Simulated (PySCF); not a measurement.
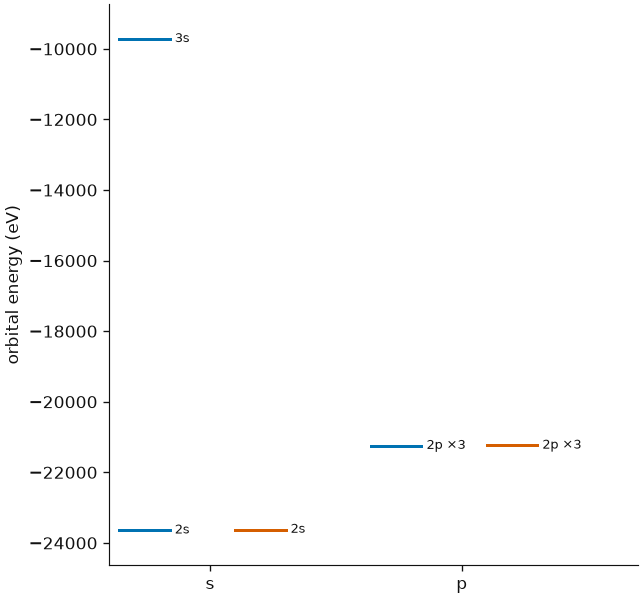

**Figure 1.** Orbital energies of the mean field, from the top down to −23.64 keV, by angular momentum, α spin at the left of each column and β at the right; ×n counts the orbitals under one label. The highest filled orbital is 3s α at −9716 eV, the lowest empty one s β at −9558 eV.

**Atomic calculation, with input and output: Po⁷³⁺**

System: Po⁷³⁺, configuration 1s2 2s2 2p6 3s1, multiplicity 2.
Method: unrestricted HF, even-tempered 17s12p4d4f, spin-free X2C-1e, Gaussian nucleus (PySCF).

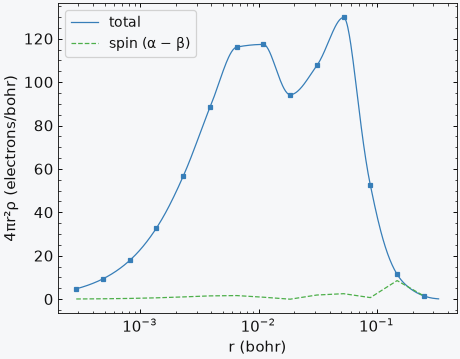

**Figure 2.** Spherically averaged radial density 4πr²ρ of the mean field and its spin part; markers are the stored points, which are sparse, and the line is a monotone interpolation between them. The largest stored value is 130 electrons/bohr at r = 0.052 bohr. Root-mean-square radii of the shells: 1s 0.0175, 2p 0.0640, 2s 0.0695, 3s 0.166 bohr.

These pictures come from the run below.

The input:
```python
from pyscf import gto, scf, dft, mp, cc
mol = gto.M(atom="Po 0 0 0", charge=73, spin=1, symmetry="D2h",
            basis=gto.etbs([(0, 17, 24, 2.5), (1, 12, 31, 2.5), (2, 4, 110, 2.7), (3, 4, 170, 2.7)]),
            nucmod="G")
mf = scf.UHF(mol).sfx2c1e()
mf.irrep_nelec = {'Ag': (3, 2), 'B1u': (1, 1), 'B2u': (1, 1), 'B3u': (1, 1)}
mf.kernel()
```

The script is an equivalent of what the driver set up; the driver started from orbitals of its own, so the log can be shorter than this script's would be, and it computed the properties (radii, ⟨L²⟩, response) afterwards. It held the occupations shell by shell, which the script's counts by irreducible representation don't always enforce.

Output (extracts):
```
damping factor = 0
level_shift factor = 0
DIIS = <class 'pyscf.scf.diis.CDIIS'>
diis_start_cycle = 1
diis_space = 10
diis_damp = 0
SCF conv_tol = 1e-09
SCF conv_tol_grad = None
number electrons alpha = 6  beta = 5
cycle= 1 E= -15050.5518498296  delta_E= 1.82e-11  |g|= 1.29e-08  |ddm|= 3.15e-09
converged SCF energy = -15050.5518498296  <S^2> = 0.75000081  2S+1 = 2.0000008
```

Summary:

| quantity | value |
| --- | --- |
| outcome | converged |
| total energy | −15050.5518 hartree |
| ⟨S²⟩ | 0.750 |
| static polarisability | 0.000654 bohr³ |
| C₆ of the like pair | 9.07×10⁻⁶ hartree bohr⁶ |
| SCF iterations | 1 |
| hardware | 1 CPU thread, shared host |
| CPU time | 3.7 s (integrals apart) |

Notes:

Radii and densities are those of the two-component orbitals, without the picture-change correction, so the innermost s shells come out slightly too small (about 1 % for 1s near Z = 40, more for heavier atoms).
